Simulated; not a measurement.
Molecular dynamics of Si4H10O (part 1 of 2)

Si4H10O, computed with RKS BHLYP/6-31G.

It belongs to a series of runs on one base structure; here: dynamics from the last frame of an earlier run. Figures and captions count atoms from 1; the log counts them from 0 in places.

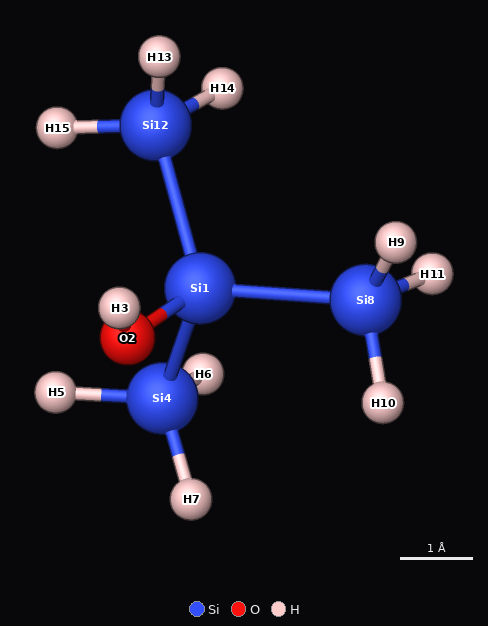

*The structure as given in the input (ball-and-stick view, seen at a tilt; atoms are numbered from 1 in the order of the input).*

Bond lengths as drawn: H–O 0.93 Å, H–Si 1.48 to 1.50 Å, O–Si 1.75 Å and Si–Si 2.41 to 2.44 Å.

### Input
```yaml
crystal:
  periodic: [false, false, false]
  atoms:
    - { symbol: Si, position_ang: [-0.042734, -0.064973, -0.062149] }
    - { symbol: O, position_ang: [0.169605, -0.187327, 1.670484] }
    - { symbol: H, position_ang: [-0.547102, -0.342333, 2.244288] }
    - { symbol: Si, position_ang: [2.276826, 0.037732, -0.698223] }
    - { symbol: H, position_ang: [2.845781, -1.191584, -0.072131] }
    - { symbol: H, position_ang: [2.547242, -0.006721, -2.169495] }
    - { symbol: H, position_ang: [2.963227, 1.247428, -0.13202] }
    - { symbol: Si, position_ang: [-1.252523, 1.997739, -0.515216] }
    - { symbol: H, position_ang: [-2.667074, 2.109917, -0.043364] }
    - { symbol: H, position_ang: [-0.496235, 3.099217, 0.156728] }
    - { symbol: H, position_ang: [-1.268443, 2.268206, -1.990104] }
    - { symbol: Si, position_ang: [-1.130061, -2.012884, -1.038622] }
    - { symbol: H, position_ang: [-2.478473, -2.291437, -0.487919] }
    - { symbol: H, position_ang: [-1.301222, -1.810615, -2.497503] }
    - { symbol: H, position_ang: [-0.256959, -3.184925, -0.803503] }
basis:
  gaussian: { orbitals: "6-31G" }
hamiltonian:
  xc: { name: BHLYP }
md:
  timestep: 0.5
  n_steps: 100
  ensemble: nvt_langevin
  temperature: 500.0
  initial_velocities: maxwell_boltzmann
  seed: 995422
  friction: 0.02
  masses: [{ species: H, mass: 2.014 }]
```

Run as:
```bash
dft run input.yaml --threads 1 --pin off --max-ram 2048MiB --backend cpu --events-out ev --progress --plain --runs-dir out
```

### The program's output
```
Engine: dft, x86_64-unknown-linux-gnu
Functional definition: BHLYP
  parameter a = 0.5
  exchange = (1 - a)*b88_x + a*exact_x
  correlation = lyp_c
1017 factors; integrals over basis functions are off by at most 1.7e-4 eV
mean field evaluation 1: about -33709.8234 eV, gradient 4.2e1 eV
mean field evaluation 2: about -33707.1439 eV, gradient 5.7e1 eV
mean field evaluation 4: about -33713.1343 eV, gradient 5.8e-1 eV
mean field evaluation 8: about -33713.2820 eV, gradient 4.8e-2 eV
mean field -33713.28196485 eV, -1238.9402605251 hartree, gradient 7.4e-5 eV, S^2 0.000000; 0 other end points of the search recorded, 0 dependent functions left out
the calculation of the forces begins
reference -33713.28219695 eV, -1238.9402690545 hartree; 37, 37 occupied and 44, 44 virtual orbitals, 1017 factors
md step     0: t =     0.00 fs  T =   466.7 K  F+E_penalty+E_count = -33713.28196485 eV  E_kin = 0.904820 eV  (25 SCF iters)
these checks for a lower state are left out or cut short: starts, cluster_reference, orbital_swaps, neighbouring_geometries, increment
1017 factors; integrals over basis functions are off by at most 1.7e-4 eV
mean field evaluation 16: about -33713.1310 eV, gradient 6.5e-1 eV
mean field -33713.27905673 eV, -1238.9401536535 hartree, gradient 1.4e-5 eV, S^2 0.000000; 0 other end points of the search recorded, 0 dependent functions left out
the calculation of the forces begins
reference -33713.27928879 eV, -1238.9401621814 hartree; 37, 37 occupied and 44, 44 virtual orbitals, 1017 factors
md step     1: t =     0.50 fs  T =   460.8 K  F+E_penalty+E_count = -33713.27905673 eV  E_kin = 0.893515 eV  (24 SCF iters)
[... from here on the SCF iterations and repeated set-up lines of each step are left out, up to the last step ...]
md step     2: t =     1.00 fs  T =   442.0 K  F+E_penalty+E_count = -33713.26844267 eV  E_kin = 0.857075 eV  (23 SCF iters)
md step     3: t =     1.50 fs  T =   424.9 K  F+E_penalty+E_count = -33713.25048470 eV  E_kin = 0.823887 eV  (24 SCF iters)
md step     4: t =     2.00 fs  T =   411.5 K  F+E_penalty+E_count = -33713.22337140 eV  E_kin = 0.797773 eV  (24 SCF iters)
md step     5: t =     2.50 fs  T =   406.2 K  F+E_penalty+E_count = -33713.18855733 eV  E_kin = 0.787639 eV  (24 SCF iters)
md step     6: t =     3.00 fs  T =   385.9 K  F+E_penalty+E_count = -33713.15041208 eV  E_kin = 0.748306 eV  (24 SCF iters)
md step     7: t =     3.50 fs  T =   363.2 K  F+E_penalty+E_count = -33713.10932278 eV  E_kin = 0.704115 eV  (24 SCF iters)
md step     8: t =     4.00 fs  T =   355.2 K  F+E_penalty+E_count = -33713.06692608 eV  E_kin = 0.688692 eV  (23 SCF iters)
md step     9: t =     4.50 fs  T =   349.6 K  F+E_penalty+E_count = -33713.02942038 eV  E_kin = 0.677824 eV  (25 SCF iters)
md step    10: t =     5.00 fs  T =   325.2 K  F+E_penalty+E_count = -33712.99924014 eV  E_kin = 0.630469 eV  (24 SCF iters)
md step    11: t =     5.50 fs  T =   309.1 K  F+E_penalty+E_count = -33712.97781888 eV  E_kin = 0.599317 eV  (24 SCF iters)
md step    12: t =     6.00 fs  T =   335.9 K  F+E_penalty+E_count = -33712.96655923 eV  E_kin = 0.651242 eV  (23 SCF iters)
md step    13: t =     6.50 fs  T =   341.3 K  F+E_penalty+E_count = -33712.96368321 eV  E_kin = 0.661739 eV  (22 SCF iters)
md step    14: t =     7.00 fs  T =   345.7 K  F+E_penalty+E_count = -33712.96578167 eV  E_kin = 0.670211 eV  (24 SCF iters)
md step    15: t =     7.50 fs  T =   352.2 K  F+E_penalty+E_count = -33712.97046590 eV  E_kin = 0.682785 eV  (23 SCF iters)
md step    16: t =     8.00 fs  T =   367.5 K  F+E_penalty+E_count = -33712.97420166 eV  E_kin = 0.712533 eV  (23 SCF iters)
md step    17: t =     8.50 fs  T =   390.8 K  F+E_penalty+E_count = -33712.97425494 eV  E_kin = 0.757748 eV  (24 SCF iters)
md step    18: t =     9.00 fs  T =   407.4 K  F+E_penalty+E_count = -33712.97009866 eV  E_kin = 0.789822 eV  (24 SCF iters)
md step    19: t =     9.50 fs  T =   410.7 K  F+E_penalty+E_count = -33712.95817558 eV  E_kin = 0.796318 eV  (24 SCF iters)
md step    20: t =    10.00 fs  T =   390.5 K  F+E_penalty+E_count = -33712.93773444 eV  E_kin = 0.757233 eV  (23 SCF iters)
md step    21: t =    10.50 fs  T =   344.3 K  F+E_penalty+E_count = -33712.91259675 eV  E_kin = 0.667624 eV  (27 SCF iters)
md step    22: t =    11.00 fs  T =   287.1 K  F+E_penalty+E_count = -33712.88631387 eV  E_kin = 0.556713 eV  (24 SCF iters)
md step    23: t =    11.50 fs  T =   295.6 K  F+E_penalty+E_count = -33712.86106439 eV  E_kin = 0.573087 eV  (23 SCF iters)
md step    24: t =    12.00 fs  T =   288.4 K  F+E_penalty+E_count = -33712.83463438 eV  E_kin = 0.559263 eV  (24 SCF iters)
md step    25: t =    12.50 fs  T =   302.6 K  F+E_penalty+E_count = -33712.80449780 eV  E_kin = 0.586707 eV  (24 SCF iters)
md step    26: t =    13.00 fs  T =   313.0 K  F+E_penalty+E_count = -33712.77179582 eV  E_kin = 0.606905 eV  (24 SCF iters)
md step    27: t =    13.50 fs  T =   285.9 K  F+E_penalty+E_count = -33712.74045478 eV  E_kin = 0.554288 eV  (24 SCF iters)
md step    28: t =    14.00 fs  T =   257.4 K  F+E_penalty+E_count = -33712.71542016 eV  E_kin = 0.499013 eV  (23 SCF iters)
md step    29: t =    14.50 fs  T =   250.5 K  F+E_penalty+E_count = -33712.69913352 eV  E_kin = 0.485705 eV  (24 SCF iters)
md step    30: t =    15.00 fs  T =   284.9 K  F+E_penalty+E_count = -33712.69183140 eV  E_kin = 0.552441 eV  (24 SCF iters)
md step    31: t =    15.50 fs  T =   289.4 K  F+E_penalty+E_count = -33712.69518951 eV  E_kin = 0.561122 eV  (24 SCF iters)
md step    32: t =    16.00 fs  T =   301.3 K  F+E_penalty+E_count = -33712.70632969 eV  E_kin = 0.584244 eV  (24 SCF iters)
md step    33: t =    16.50 fs  T =   325.1 K  F+E_penalty+E_count = -33712.72110884 eV  E_kin = 0.630418 eV  (24 SCF iters)
md step    34: t =    17.00 fs  T =   376.9 K  F+E_penalty+E_count = -33712.74137549 eV  E_kin = 0.730822 eV  (24 SCF iters)
md step    35: t =    17.50 fs  T =   396.3 K  F+E_penalty+E_count = -33712.76788480 eV  E_kin = 0.768300 eV  (25 SCF iters)
md step    36: t =    18.00 fs  T =   443.8 K  F+E_penalty+E_count = -33712.79779465 eV  E_kin = 0.860509 eV  (25 SCF iters)
md step    37: t =    18.50 fs  T =   444.9 K  F+E_penalty+E_count = -33712.82647487 eV  E_kin = 0.862539 eV  (24 SCF iters)
md step    38: t =    19.00 fs  T =   457.0 K  F+E_penalty+E_count = -33712.85373125 eV  E_kin = 0.886171 eV  (24 SCF iters)
md step    39: t =    19.50 fs  T =   470.9 K  F+E_penalty+E_count = -33712.87994417 eV  E_kin = 0.913040 eV  (24 SCF iters)
md step    40: t =    20.00 fs  T =   469.4 K  F+E_penalty+E_count = -33712.90192097 eV  E_kin = 0.910030 eV  (23 SCF iters)
md step    41: t =    20.50 fs  T =   425.8 K  F+E_penalty+E_count = -33712.91897639 eV  E_kin = 0.825496 eV  (23 SCF iters)
md step    42: t =    21.00 fs  T =   464.3 K  F+E_penalty+E_count = -33712.93026194 eV  E_kin = 0.900136 eV  (23 SCF iters)
md step    43: t =    21.50 fs  T =   486.3 K  F+E_penalty+E_count = -33712.93526651 eV  E_kin = 0.942870 eV  (23 SCF iters)
md step    44: t =    22.00 fs  T =   457.2 K  F+E_penalty+E_count = -33712.93715338 eV  E_kin = 0.886376 eV  (26 SCF iters)
md step    45: t =    22.50 fs  T =   442.2 K  F+E_penalty+E_count = -33712.93836845 eV  E_kin = 0.857475 eV  (24 SCF iters)
md step    46: t =    23.00 fs  T =   456.9 K  F+E_penalty+E_count = -33712.93775631 eV  E_kin = 0.885916 eV  (25 SCF iters)
md step    47: t =    23.50 fs  T =   450.9 K  F+E_penalty+E_count = -33712.93404023 eV  E_kin = 0.874154 eV  (25 SCF iters)
md step    48: t =    24.00 fs  T =   468.9 K  F+E_penalty+E_count = -33712.92919732 eV  E_kin = 0.909102 eV  (24 SCF iters)
md step    49: t =    24.50 fs  T =   515.9 K  F+E_penalty+E_count = -33712.92474897 eV  E_kin = 1.000188 eV  (23 SCF iters)
md step    50: t =    25.00 fs  T =   475.8 K  F+E_penalty+E_count = -33712.91979823 eV  E_kin = 0.922588 eV  (23 SCF iters)
md step    51: t =    25.50 fs  T =   462.7 K  F+E_penalty+E_count = -33712.91555188 eV  E_kin = 0.897173 eV  (24 SCF iters)
md step    52: t =    26.00 fs  T =   452.4 K  F+E_penalty+E_count = -33712.91411481 eV  E_kin = 0.877176 eV  (24 SCF iters)
md step    53: t =    26.50 fs  T =   434.2 K  F+E_penalty+E_count = -33712.91558898 eV  E_kin = 0.841796 eV  (23 SCF iters)
md step    54: t =    27.00 fs  T =   411.5 K  F+E_penalty+E_count = -33712.91782512 eV  E_kin = 0.797778 eV  (24 SCF iters)
md step    55: t =    27.50 fs  T =   410.5 K  F+E_penalty+E_count = -33712.91972627 eV  E_kin = 0.795887 eV  (24 SCF iters)
md step    56: t =    28.00 fs  T =   417.6 K  F+E_penalty+E_count = -33712.92198497 eV  E_kin = 0.809631 eV  (24 SCF iters)
md step    57: t =    28.50 fs  T =   444.9 K  F+E_penalty+E_count = -33712.92429765 eV  E_kin = 0.862661 eV  (24 SCF iters)
md step    58: t =    29.00 fs  T =   424.3 K  F+E_penalty+E_count = -33712.92553549 eV  E_kin = 0.822695 eV  (24 SCF iters)
md step    59: t =    29.50 fs  T =   456.8 K  F+E_penalty+E_count = -33712.92847713 eV  E_kin = 0.885767 eV  (25 SCF iters)
md step    60: t =    30.00 fs  T =   469.8 K  F+E_penalty+E_count = -33712.93314606 eV  E_kin = 0.910912 eV  (23 SCF iters)
md step    61: t =    30.50 fs  T =   467.7 K  F+E_penalty+E_count = -33712.93296081 eV  E_kin = 0.906831 eV  (23 SCF iters)
md step    62: t =    31.00 fs  T =   438.0 K  F+E_penalty+E_count = -33712.92531721 eV  E_kin = 0.849206 eV  (24 SCF iters)
md step    63: t =    31.50 fs  T =   448.3 K  F+E_penalty+E_count = -33712.91222681 eV  E_kin = 0.869205 eV  (23 SCF iters)
md step    64: t =    32.00 fs  T =   439.7 K  F+E_penalty+E_count = -33712.89270586 eV  E_kin = 0.852614 eV  (23 SCF iters)
md step    65: t =    32.50 fs  T =   446.0 K  F+E_penalty+E_count = -33712.86591970 eV  E_kin = 0.864692 eV  (23 SCF iters)
md step    66: t =    33.00 fs  T =   450.1 K  F+E_penalty+E_count = -33712.83482480 eV  E_kin = 0.872793 eV  (26 SCF iters)
md step    67: t =    33.50 fs  T =   397.6 K  F+E_penalty+E_count = -33712.80106959 eV  E_kin = 0.770935 eV  (23 SCF iters)
md step    68: t =    34.00 fs  T =   398.1 K  F+E_penalty+E_count = -33712.76567442 eV  E_kin = 0.771796 eV  (23 SCF iters)
md step    69: t =    34.50 fs  T =   419.1 K  F+E_penalty+E_count = -33712.72840644 eV  E_kin = 0.812500 eV  (23 SCF iters)
md step    70: t =    35.00 fs  T =   412.5 K  F+E_penalty+E_count = -33712.68918783 eV  E_kin = 0.799798 eV  (23 SCF iters)
md step    71: t =    35.50 fs  T =   390.0 K  F+E_penalty+E_count = -33712.65135433 eV  E_kin = 0.756220 eV  (24 SCF iters)
md step    72: t =    36.00 fs  T =   386.3 K  F+E_penalty+E_count = -33712.61749435 eV  E_kin = 0.748929 eV  (24 SCF iters)
md step    73: t =    36.50 fs  T =   379.5 K  F+E_penalty+E_count = -33712.58935122 eV  E_kin = 0.735819 eV  (24 SCF iters)
md step    74: t =    37.00 fs  T =   344.5 K  F+E_penalty+E_count = -33712.56729839 eV  E_kin = 0.667910 eV  (24 SCF iters)
md step    75: t =    37.50 fs  T =   314.7 K  F+E_penalty+E_count = -33712.55356726 eV  E_kin = 0.610078 eV  (24 SCF iters)
md step    76: t =    38.00 fs  T =   293.4 K  F+E_penalty+E_count = -33712.54805596 eV  E_kin = 0.568889 eV  (24 SCF iters)
md step    77: t =    38.50 fs  T =   307.5 K  F+E_penalty+E_count = -33712.55097410 eV  E_kin = 0.596296 eV  (24 SCF iters)
md step    78: t =    39.00 fs  T =   324.9 K  F+E_penalty+E_count = -33712.56476598 eV  E_kin = 0.629883 eV  (24 SCF iters)
md step    79: t =    39.50 fs  T =   337.2 K  F+E_penalty+E_count = -33712.58831363 eV  E_kin = 0.653708 eV  (23 SCF iters)
md step    80: t =    40.00 fs  T =   320.4 K  F+E_penalty+E_count = -33712.61523825 eV  E_kin = 0.621251 eV  (24 SCF iters)
md step    81: t =    40.50 fs  T =   285.3 K  F+E_penalty+E_count = -33712.64081471 eV  E_kin = 0.553232 eV  (24 SCF iters)
md step    82: t =    41.00 fs  T =   320.2 K  F+E_penalty+E_count = -33712.66678313 eV  E_kin = 0.620890 eV  (23 SCF iters)
md step    83: t =    41.50 fs  T =   349.9 K  F+E_penalty+E_count = -33712.69108287 eV  E_kin = 0.678337 eV  (23 SCF iters)
md step    84: t =    42.00 fs  T =   352.5 K  F+E_penalty+E_count = -33712.70940746 eV  E_kin = 0.683487 eV  (24 SCF iters)
md step    85: t =    42.50 fs  T =   333.2 K  F+E_penalty+E_count = -33712.72199975 eV  E_kin = 0.646029 eV  (24 SCF iters)
md step    86: t =    43.00 fs  T =   365.4 K  F+E_penalty+E_count = -33712.72824842 eV  E_kin = 0.708536 eV  (24 SCF iters)
md step    87: t =    43.50 fs  T =   356.5 K  F+E_penalty+E_count = -33712.72540573 eV  E_kin = 0.691176 eV  (23 SCF iters)
md step    88: t =    44.00 fs  T =   385.9 K  F+E_penalty+E_count = -33712.71744795 eV  E_kin = 0.748260 eV  (23 SCF iters)
md step    89: t =    44.50 fs  T =   376.8 K  F+E_penalty+E_count = -33712.71068711 eV  E_kin = 0.730511 eV  (26 SCF iters)
md step    90: t =    45.00 fs  T =   365.5 K  F+E_penalty+E_count = -33712.70642333 eV  E_kin = 0.708590 eV  (24 SCF iters)
md step    91: t =    45.50 fs  T =   381.3 K  F+E_penalty+E_count = -33712.70462640 eV  E_kin = 0.739297 eV  (24 SCF iters)
md step    92: t =    46.00 fs  T =   386.4 K  F+E_penalty+E_count = -33712.70869281 eV  E_kin = 0.749152 eV  (24 SCF iters)
md step    93: t =    46.50 fs  T =   391.0 K  F+E_penalty+E_count = -33712.72218129 eV  E_kin = 0.758169 eV  (24 SCF iters)
md step    94: t =    47.00 fs  T =   409.3 K  F+E_penalty+E_count = -33712.74208274 eV  E_kin = 0.793670 eV  (24 SCF iters)
md step    95: t =    47.50 fs  T =   387.7 K  F+E_penalty+E_count = -33712.76611861 eV  E_kin = 0.751696 eV  (25 SCF iters)
md step    96: t =    48.00 fs  T =   378.8 K  F+E_penalty+E_count = -33712.79643146 eV  E_kin = 0.734362 eV  (23 SCF iters)
md step    97: t =    48.50 fs  T =   406.4 K  F+E_penalty+E_count = -33712.83037946 eV  E_kin = 0.787876 eV  (24 SCF iters)
md step    98: t =    49.00 fs  T =   437.1 K  F+E_penalty+E_count = -33712.86293203 eV  E_kin = 0.847510 eV  (24 SCF iters)
```

Time and hardware: the BHLYP/6-31G dynamics run behind this (15 atoms in its input) took 4.5 min (wall time) on one thread of AMD EPYC 9R45 (Zen 5), with a peak memory of 0.22 GiB. The host was shared, and the program was a development build.
